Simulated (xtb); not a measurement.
# Si4H8F2 (SMILES F[SiH2][Si](F)([SiH3])[SiH3]): GFN0-xTB

What is the electronic atomisation energy of Si4H8F2 at GFN0-xTB? 

The calculation is run with xtb 6.7.1.

7 further runs of the same task are left out: 7 set aside as unsound or not needed.

## 1. The molecule

Si4H8F2 has 14 atoms, charge 0, and is taken as a singlet. As SMILES, `F[SiH2][Si](F)([SiH3])[SiH3]`. The shape is that of a GFN2-xTB optimisation. This is one conformer, not always the lowest.

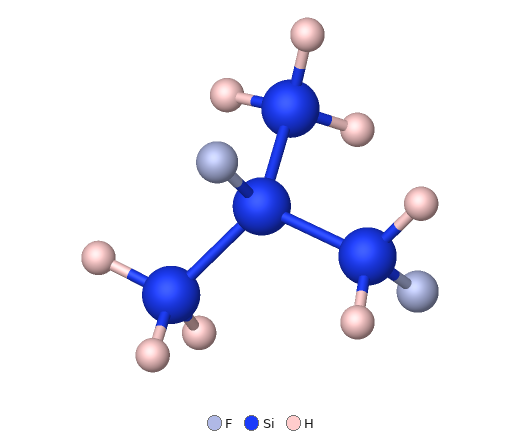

Viewed from a chosen angle; fluorine light blue, silicon blue, hydrogen pink.

## 2. Energy and forces at GFN0-xTB

Input file .CHRG:

```
0
```

Input file .UHF:

```
0
```

Input file geom.xyz:

```xyz
14
start
F     -1.25389000     2.49690000     0.36223000
Si    -1.96152000     1.04362000     0.48855000
Si    -0.21749000    -0.40814000     0.00368000
F     -1.00461000    -1.86011000    -0.03456000
Si     0.66664000    -0.17142000    -2.15045000
Si     1.38307000    -0.70591000     1.68413000
H     -2.51048000     1.07009000     1.84239000
H     -3.07437000     1.14386000    -0.45270000
H      0.84195000     1.24821000    -2.46708000
H     -0.17234000    -0.74762000    -3.20541000
H      1.98473000    -0.80629000    -2.27036000
H      0.81938000    -0.87519000     3.02755000
H      2.22233000    -1.88268000     1.43626000
H      2.27660000     0.45469000     1.73579000
```

Started as:

```
$ xtb geom.xyz --grad --gfn 0 -P 1 > geom.out 2> xtb.err
```

The program printed:

```text
* xtb version 6.7.1
[...]
          :  # basis functions                  64          :
[...]
          :  # electrons                        38          :
[...]
 Zeroth order Hamiltonian       ...        0 min,  0.001 sec (  9.388%)
[...]
         ::                     SUMMARY                     ::
         :::::::::::::::::::::::::::::::::::::::::::::::::::::
         :: total energy             -19.504940764245 Eh    ::
         :: gradient norm              0.021139948582 Eh/a0 ::
         :: HOMO-LUMO gap              2.435193367011 eV    ::
         ::.................................................::
         :: H0 energy                -19.484956525263 Eh    ::
         :: repulsion energy           0.153871883917 Eh    ::
         :: electrostat energy        -0.169402245655 Eh    ::
         :: -> Gsolv                   0.000000000000 Eh    ::
         ::    -> Gsasa                0.000000000000 Eh    ::
         ::    -> Gshift               0.000000000000 Eh    ::
         :: dispersion energy         -0.004453877244 Eh    ::
         :: short-range corr.          0.000000000000 Eh    ::
         :: add. restraining           0.000000000000 Eh    ::
         :: total charge               0.000000000000 e     ::
         :::::::::::::::::::::::::::::::::::::::::::::::::::::
[...]
        19        2.0000           -0.3630148              -9.8781 (HOMO)
        20                         -0.2735231              -7.4429 (LUMO)
[...]
     #   Z          covCN         q      C6AA      α(0)
     1   9 F        0.705    -0.312    12.521     4.077
     2  14 Si       3.483     0.446   142.695    22.354
     3  14 Si       3.510     0.256   148.726    22.749
     4   9 F        0.704    -0.314    12.539     4.080
     5  14 Si       3.685     0.379   141.644    22.005
     6  14 Si       3.686     0.380   141.640    22.004
     7   1 H        0.919    -0.098     5.479     3.661
     8   1 H        0.919    -0.095     5.406     3.636
     9   1 H        0.918    -0.109     5.895     3.797
    10   1 H        0.918    -0.099     5.538     3.680
    11   1 H        0.917    -0.111     5.963     3.819
    12   1 H        0.917    -0.104     5.711     3.738
    13   1 H        0.917    -0.104     5.709     3.737
    14   1 H        0.918    -0.115     6.110     3.866
[...]
     #   Z sym  total        # sym  WBO       # sym  WBO       # sym  WBO
 ---------------------------------------------------------------------------
     1   9 F    1.081 --     2 Si   1.050
     2  14 Si   3.927 --     1 F    1.050     3 Si   0.932     7 H    0.869
                             8 H    0.868
     3  14 Si   4.105 --     4 F    0.981     6 Si   0.950     5 Si   0.949
                             2 Si   0.932
     4   9 F    1.043 --     3 Si   0.981
     5  14 Si   3.759 --     3 Si   0.949     9 H    0.868    10 H    0.866
                            11 H    0.865
     6  14 Si   3.761 --     3 Si   0.950    14 H    0.868    12 H    0.866
                            13 H    0.865
     7   1 H    0.920 --     2 Si   0.869
     8   1 H    0.920 --     2 Si   0.868
     9   1 H    0.911 --     5 Si   0.868
[...]
          | TOTAL ENERGY              -19.504940764245 Eh   |
          | GRADIENT NORM               0.021139948582 Eh/α |
          | HOMO-LUMO GAP               2.435193367011 eV   |
           -------------------------------------------------
[...]
```

Standard error:

```text
normal termination of xtb
```

Wall time 0.038 s (1 thread of Intel Xeon Platinum 8375C at 2.90GHz (Ice Lake), shared host).

## 3. The F atom: a single-point energy at GFN0-xTB

Input file coord:

```
$coord
      0.000000000000      0.000000000000      0.000000000000  f
$end
```

Run the same way, it converges to -3.78100 Eh (log not shown).

## 4. The H atom: the energy at GFN0-xTB

.CHRG is that of step 2.

Input file .UHF:

```
1
```

Input file geom.xyz:

```xyz
1

H      0.00000000     0.00000000     0.00000000
```

Run the same way, it converges to -0.43814 Eh (log not shown).

## 5. The Si atom: the energy at GFN0-xTB

Input file geom.xyz:

```xyz
1
Si
Si     0.000000     0.000000     0.000000
```

Run the same way, it converges to -1.64860 Eh (log not shown).

## 6. Summary of results

Level: GFN0-xTB.

| quantity | value |
| --- | --- |
| molecule: total energy | -19.50494 Eh |
| molecule: dipole moment | 0.46 D |
| molecule: HOMO energy | -9.88 eV |
| molecule: LUMO energy | -7.44 eV |
| molecule: HOMO–LUMO gap | 2.44 eV |
| molecule: dispersion energy | -11.69 kJ/mol |
| molecule: largest force on an atom | 0.646 eV/Å |
| molecule: mean polarisability (D4 model) | 127.2 bohr³ |
| F atom: total energy | -3.78100 Eh |
| F atom: dipole moment | 0.00 D |
| F atom: HOMO energy (partly filled) | -12.10 eV |
| F atom: mean polarisability (D4 model) | 3.6 bohr³ |
| H atom: total energy | -0.43814 Eh |
| H atom: dipole moment | 0.00 D |
| H atom: HOMO energy (partly filled) | -11.92 eV |
| H atom: mean polarisability (D4 model) | 5.0 bohr³ |
| Si atom: total energy | -1.64860 Eh |
| Si atom: dipole moment | 0.00 D |
| Si atom: HOMO energy (partly filled) | -8.28 eV |
| Si atom: LUMO energy | -8.28 eV |
| Si atom: mean polarisability (D4 model) | 38.9 bohr³ |
| electronic atomisation energy | 50.163 eV |

**Reading.** The method runs without spin polarisation, so open shells lack the exchange term that lowers high spin: such energies come out too high. The largest force (molecule) is 0.65 eV/Å: the shape isn't a stationary point for this species at this level. Taking the molecule apart into free atoms costs 50.16 eV (1157 kcal/mol), before zero-point energy and without spin-orbit coupling. Tight-binding and semi-empirical models aren't fitted to free atoms, so this value can be far from the true one.
